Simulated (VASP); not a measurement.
**Energy of a grain boundary: S11(113) boundary in fcc Ag, shift (0.5, 0.5)**

Aim: the energy of the boundary, from a bicrystal slab, a single-crystal slab with the same faces and the bulk.

Method: PBE; plane waves and PAW (Ag), in VASP 6.6.1.

**1. The structure**

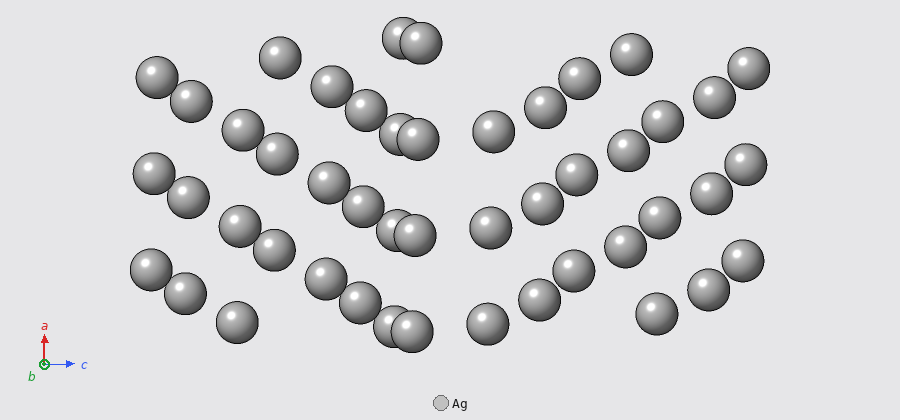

The starting structure, seen from the side, with the c axis across the page (silver light grey). 3×1×1 cells are drawn. Some periodic images of atoms are drawn too.

The cell holds 14 atoms: 14 Ag. Cell: a = 2.889 Å, b = 5.005 Å, c = 28.248 Å, α = 90.0°, β = 90.0°, γ = 73.2°. It derives from Ag. Vacuum lies along c.

As a file:

```
Ag
1.0
     2.88938    0.00000    0.00000
     1.44469    4.79149    0.00000
     0.00000    0.00000   28.24850
Ag
14
Direct
  0.63636 0.72727 0.17700
  0.36364 0.27273 0.22061
  0.09091 0.81818 0.26423
  0.81818 0.36364 0.30784
  0.54545 0.90909 0.35146
  0.27273 0.45455 0.39507
  0.00000 0.00000 0.43869
  0.04545 0.40909 0.52591
  0.31818 0.86364 0.56953
  0.59091 0.31818 0.61314
  0.86364 0.77273 0.65676
  0.13636 0.22727 0.70037
  0.40909 0.68182 0.74399
  0.68182 0.13636 0.78760
```

**2. Relax the bicrystal**

The two grains relax at the boundary, while the held atoms fix the lattice far from it.

File INCAR:

```
SYSTEM = Ag
PREC = Normal
ENCUT = 300
EDIFF = 1E-05
NELM = 120
ISMEAR = -1
SIGMA = 0.1
LREAL = Auto
ALGO = Fast
GGA = PE
NBANDS = 95
LORBIT = 11
LWAVE = .FALSE.
LCHARG = .FALSE.
KPAR = 4
IBRION = 2
NSW = 60
ISIF = 2
EDIFFG = -0.03
POTIM = 0.4
MAXMIX = 40
```

File POSCAR:

```
Ag
1.0
    2.8893797293      0.0000000000      0.0000000000
    1.4446898646      4.7914942194      0.0000000000
    0.0000000000      0.0000000000     28.2484991868
Ag
14
Selective dynamics
Direct
    0.6363636363      0.7272727273      0.1770005538  F F F
    0.3636363636      0.2727272727      0.2206147525  F F F
    0.0909090909      0.8181818182      0.2642289512  F F F
    0.8181818182      0.3636363636      0.3078431499  T T T
    0.5454545454      0.9090909091      0.3514573486  T T T
    0.2727272727      0.4545454545      0.3950715472  T T T
    0.0000000000      0.0000000000      0.4386857459  T T T
    0.0454545454      0.4090909091      0.5259141433  T T T
    0.3181818182      0.8636363636      0.5695283420  T T T
    0.5909090909      0.3181818182      0.6131425407  T T T
    0.8636363636      0.7727272727      0.6567567394  T T T
    0.1363636363      0.2272727273      0.7003709381  T T T
    0.4090909090      0.6818181818      0.7439851368  T T T
    0.6818181818      0.1363636363      0.7875993354  T T T
```

File KPOINTS:

```
Automatic mesh
0
Gamma
8 8 1
0 0 0
```

PAW data sets: Ag (PBE family, release 64).

The run is started by

```sh
$ mpirun -np 4 vasp_std
```

Log:

```text
[banner, memory and clock lines left out]
running    4 mpi-ranks, on    1 nodes
[...]
LDA part: xc-table for (Slater+PW92), standard interpolation
 POSCAR, INCAR and KPOINTS ok, starting setup
[...]
entering main loop
       N       E                     dE             d eps       ncg     rms          rms(c)
DAV:   1     0.751407989989E+03    0.75141E+03   -0.57135E+04  6620   0.981E+02
DAV:   2    -0.148635910241E+02   -0.76627E+03   -0.72881E+03  6857   0.266E+02
DAV:   3    -0.384568425657E+02   -0.23593E+02   -0.23205E+02  7092   0.471E+01
DAV:   4    -0.387303464727E+02   -0.27350E+00   -0.27322E+00  7217   0.507E+00
[...]
RMM:  19    -0.357371528571E+02   -0.10629E-03   -0.68698E-06  3875   0.536E-03    0.174E-03
RMM:  20    -0.357371749242E+02   -0.22067E-04   -0.85418E-07  1799   0.243E-03    0.938E-04
RMM:  21    -0.357371842320E+02   -0.93079E-05   -0.55925E-07  1874   0.239E-03
   1 F= -.35737184E+02 E0= -.35676269E+02  d E =-.357372E+02
[... from here on, the cycles between the ionic steps are left out ...]
   2 F= -.35781515E+02 E0= -.35720241E+02  d E =-.443306E-01
   4 F= -.36020797E+02 E0= -.35955227E+02  d E =-.283613E+00
   7 F= -.36169664E+02 E0= -.36099334E+02  d E =-.137536E+00
  10 F= -.36238010E+02 E0= -.36166915E+02  d E =-.558679E-01
  13 F= -.36304245E+02 E0= -.36233901E+02  d E =-.480618E-01
  16 F= -.36368325E+02 E0= -.36299570E+02  d E =-.240056E-01
  19 F= -.36400242E+02 E0= -.36332356E+02  d E =-.183304E-01
  22 F= -.36426523E+02 E0= -.36359581E+02  d E =-.211375E-01
  25 F= -.36450844E+02 E0= -.36384798E+02  d E =-.243211E-01
  28 F= -.36472914E+02 E0= -.36407328E+02  d E =-.212099E-01
  31 F= -.36483103E+02 E0= -.36417977E+02  d E =-.959302E-02
  34 F= -.36484146E+02 E0= -.36418950E+02  d E =-.106363E-01
  35 F= -.36488236E+02 E0= -.36423112E+02  d E =-.408986E-02
[...]
hard stop encountered!  aborting job ...
[...]
|     The electronic self-consistency was not achieved in the given           |
[...]
soft stop encountered!  aborting job ...
  36 F= -.36488522E+02 E0= -.36423456E+02  d E =-.130132E+00
 deleting file STOPCAR
```

Elapsed: 23 min, on 4 MPI ranks of Intel Xeon Platinum 8375C at 2.90GHz (Ice Lake), shared host; peak memory 1.7 GiB.

The logs omit lines about the potential files and the build; timing stands in the text.

Relaxation path (22 of 35):

```
step  energy less that of the first step (eV)  largest force (eV/Å)
   1                                   0.0000                0.5955
   3                                  -0.1556                0.4299
   4                                  -0.2836                0.3384
   6                                  -0.3650                0.3749
   7                                  -0.4325                0.3873
   9                                  -0.4450                0.3848
  11                                  -0.5190                0.2531
  12                                  -0.5586                0.1511
  14                                  -0.5974                0.1550
  16                                  -0.6311                0.1605
  17                                  -0.6430                0.1712
  19                                  -0.6631                0.1098
  20                                  -0.6682                0.1694
  22                                  -0.6893                0.1931
  24                                  -0.7115                0.1283
  25                                  -0.7137                0.2140
  27                                  -0.7306                0.1289
  29                                  -0.7363                0.1271
  30                                  -0.7464                0.0794
  32                                  -0.7470                0.0802
  33                                  -0.7468                0.0791
  35                                  -0.7511                0.0700
```

The atoms that moved most (Å):

```
atom      dx      dy      dz  length
 Ag8   0.135  -0.051  -0.738   0.752
 Ag9   0.160  -0.007  -0.734   0.751
Ag10   0.139   0.036  -0.637   0.653
Ag11   0.123   0.086  -0.631   0.648
 Ag7  -0.439  -0.299   0.353   0.638
Ag12   0.092   0.155  -0.561   0.590
Ag14   0.064   0.208  -0.547   0.589
Ag13   0.074   0.183  -0.481   0.519
```

The relaxed structure:

```
Ag
1.0
     2.88938    0.00000    0.00000
     1.44469    4.79149    0.00000
     0.00000    0.00000   28.24850
Ag
14
Direct
  0.63636 0.72727 0.17700
  0.36364 0.27273 0.22061
  0.09091 0.81818 0.26423
  0.80276 0.34884 0.31102
  0.51619 0.88061 0.35651
  0.26213 0.41398 0.40134
  0.87925 0.93765 0.45118
  0.09733 0.39851 0.49979
  0.37437 0.86220 0.54354
  0.63518 0.32573 0.59059
  0.89714 0.79076 0.63443
  0.15214 0.25963 0.68050
  0.41565 0.71995 0.72697
  0.68235 0.17986 0.76823
```

The stop cut the electronic loop of the last step short, so that step is set aside; the step before it may be unsound too where the loop had begun to diverge.

The run met its time limit with a largest force of 0.07 eV/Å at its last finished step, short of the threshold. The session accepts it under a looser, picked bar, without proof that a minimum is near.

**3. Relax the single crystal slab**

System of this step: Ag slab, plane (1, 1, 3). The cell holds 15 atoms: 15 Ag. Its edges and angles: a = 2.889 Å, b = 5.005 Å, c = 28.248 Å, α = 90.0°, β = 90.0°, γ = 73.2°. Vacuum lies along c.

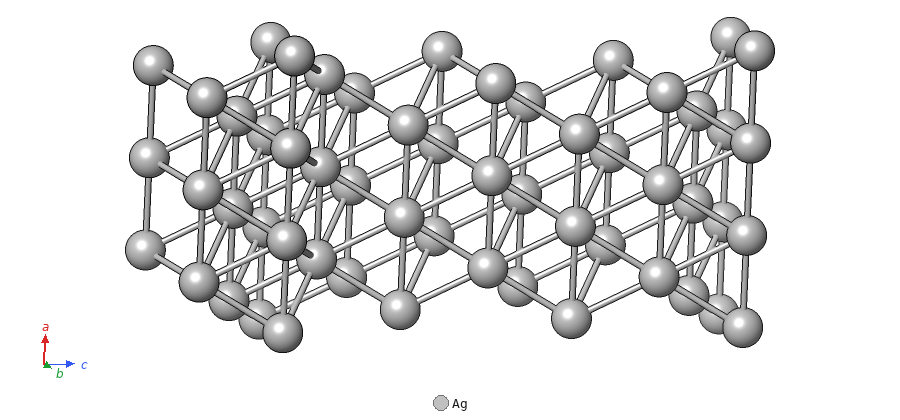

The cell of this step (silver light grey). 3×1×1 cells are drawn. Some periodic images of atoms are drawn too.

A slab without the boundary but with the same free faces lets the surface energies cancel.

Changes to INCAR since step 2:

```diff
@@ -10,3 +10,3 @@
 GGA = PE
-NBANDS = 95
+NBANDS = 102
 LORBIT = 11
```

File POSCAR:

```
Ag
1.0
    2.8893797293      0.0000000000      0.0000000000
    1.4446898646      4.7914942194      0.0000000000
    0.0000000000      0.0000000000     28.2484991868
Ag
15
Selective dynamics
Direct
    0.8181818181      0.3636363636      0.1770005538  F F F
    0.5454545453      0.9090909091      0.2206147525  F F F
    0.2727272726      0.4545454545      0.2642289512  F F F
    0.9999999999      1.0000000000      0.3078431499  T T T
    0.7272727272      0.5454545454      0.3514573486  T T T
    0.4545454545      0.0909090909      0.3950715472  T T T
    0.1818181818      0.6363636363      0.4386857459  T T T
    0.9090909090      0.1818181818      0.4822999446  T T T
    0.6363636363      0.7272727273      0.5259141433  T T T
    0.3636363636      0.2727272727      0.5695283420  T T T
    0.0909090909      0.8181818182      0.6131425407  T T T
    0.8181818182      0.3636363636      0.6567567394  T T T
    0.5454545454      0.9090909091      0.7003709381  T T T
    0.2727272727      0.4545454545      0.7439851368  T T T
    0.0000000000      0.0000000000      0.7875993354  T T T
```

KPOINTS is that of step 2.

The run is started by

```sh
$ mpirun -np 4 vasp_std
```

Log:

```text
[banner, memory and clock lines left out]
running    4 mpi-ranks, on    1 nodes
[...]
LDA part: xc-table for (Slater+PW92), standard interpolation
 POSCAR, INCAR and KPOINTS ok, starting setup
[...]
entering main loop
       N       E                     dE             d eps       ncg     rms          rms(c)
DAV:   1     0.826789735449E+03    0.82679E+03   -0.61378E+04  4388   0.988E+02
DAV:   2    -0.167849897875E+02   -0.84357E+03   -0.80152E+03  4554   0.271E+02
DAV:   3    -0.424668607877E+02   -0.25682E+02   -0.25291E+02  4700   0.485E+01
DAV:   4    -0.427547017185E+02   -0.28784E+00   -0.28748E+00  4836   0.512E+00
[...]
RMM:  19    -0.392732736765E+02   -0.10371E-03   -0.59121E-06  2563   0.460E-03    0.155E-03
RMM:  20    -0.392732920680E+02   -0.18392E-04   -0.51871E-07   896   0.193E-03    0.100E-03
RMM:  21    -0.392732998756E+02   -0.78076E-05   -0.47063E-07  1109   0.228E-03
   1 F= -.39273300E+02 E0= -.39203601E+02  d E =-.392733E+02
[... from here on, the cycles between the ionic steps are left out ...]
   2 F= -.39278849E+02 E0= -.39209221E+02  d E =-.554920E-02
   3 F= -.39284612E+02 E0= -.39215071E+02  d E =-.113121E-01
   5 F= -.39290964E+02 E0= -.39221635E+02  d E =-.176641E-01
   7 F= -.39300921E+02 E0= -.39231263E+02  d E =-.995715E-02
   9 F= -.39304508E+02 E0= -.39234712E+02  d E =-.327157E-02
  11 F= -.39312096E+02 E0= -.39241539E+02  d E =-.108597E-01
  13 F= -.39317855E+02 E0= -.39247402E+02  d E =-.416878E-02
  15 F= -.39326882E+02 E0= -.39255389E+02  d E =-.131952E-01
  17 F= -.39327059E+02 E0= -.39255663E+02  d E =-.133725E-01
  19 F= -.39341616E+02 E0= -.39269113E+02  d E =-.145573E-01
  21 F= -.39344387E+02 E0= -.39271134E+02  d E =-.173278E-01
  23 F= -.39351486E+02 E0= -.39277942E+02  d E =-.709921E-02
  25 F= -.39352655E+02 E0= -.39278974E+02  d E =-.826774E-02
  27 F= -.39355905E+02 E0= -.39282051E+02  d E =-.322406E-02
[...]
hard stop encountered!  aborting job ...
[...]
soft stop encountered!  aborting job ...
  28 F= -.39356255E+02 E0= -.39282347E+02  d E =-.147816E+00
 deleting file STOPCAR
```

The job ended after 15 min (4 MPI ranks; peak memory 1.4 GiB).

Relaxation path (22 of 27):

```
step  energy less that of the first step (eV)  largest force (eV/Å)
   1                                   0.0000                0.3322
   2                                  -0.0055                0.2751
   3                                  -0.0113                0.2038
   5                                  -0.0177                0.1743
   6                                  -0.0214                0.1254
   7                                  -0.0276                0.1268
   8                                  -0.0279                0.1554
  10                                  -0.0380                0.0947
  11                                  -0.0388                0.1892
  12                                  -0.0404                0.1246
  13                                  -0.0446                0.1113
  15                                  -0.0536                0.1757
  16                                  -0.0535                0.1295
  17                                  -0.0538                0.1576
  18                                  -0.0585                0.1451
  20                                  -0.0674                0.1599
  21                                  -0.0711                0.1118
  22                                  -0.0763                0.0777
  23                                  -0.0782                0.0684
  25                                  -0.0794                0.0880
  26                                  -0.0794                0.0991
  27                                  -0.0826                0.0647
```

The atoms that moved most (Å):

```
atom     dx      dy     dz  length
Ag14  0.000  -0.074  0.447   0.453
Ag13  0.000  -0.063  0.376   0.382
Ag15  0.000  -0.093  0.368   0.380
Ag12  0.000  -0.026  0.321   0.322
Ag11  0.000   0.003  0.294   0.294
Ag10  0.000   0.019  0.240   0.241
 Ag9  0.000   0.025  0.209   0.210
 Ag8  0.000   0.013  0.158   0.158
```

Final coordinates:

```
Ag
1.0
     2.88938    0.00000    0.00000
     1.44469    4.79149    0.00000
     0.00000    0.00000   28.24850
Ag
15
Cartesian
  2.8894 1.7424 5.0000
  2.8894 4.3559 6.2320
  1.4447 2.1780 7.4641
  4.3341 4.7812 8.7597
  2.8894 2.5933 9.9860
  1.4447 0.4276 11.2652
  1.4447 3.0483 12.5151
  2.8894 0.8840 13.7819
  2.8894 3.5093 15.0652
  1.4447 1.3260 16.3281
  1.4447 3.9232 17.6144
  2.8894 1.7164 18.8730
  2.8894 4.2925 20.1607
  1.4447 2.1038 21.4634
  0.0000 -0.0928 22.6168
```

The stop cut the electronic loop of the last step short, so that step is set aside; the step before it may be unsound too where the loop had begun to diverge.

The run met its time limit with a largest force of 0.06 eV/Å at its last finished step, short of the threshold. The session accepts it under a looser, picked bar, without proof that a minimum is near.

(Part 1 of 3 ends here.)

[Lines on the potential files, build, host, timing and source positions are cut from VASP's logs without a mark.]

[Logs are printed without paths, hosts, clocks, repeated set-up lines and the standing remarks that a program may print on its own settings, such as how far it seeks lower states.]

[Hosts, paths, dates, database ids (printed as entryN), source tags and the programs' standing remarks are cut or masked in the printed files.]

[Runs that stopped without an error message from VASP are left out.]

[In band tables of VASP the shares of atoms and orbitals are scaled to a sum of 1 inside the atoms' spheres.]
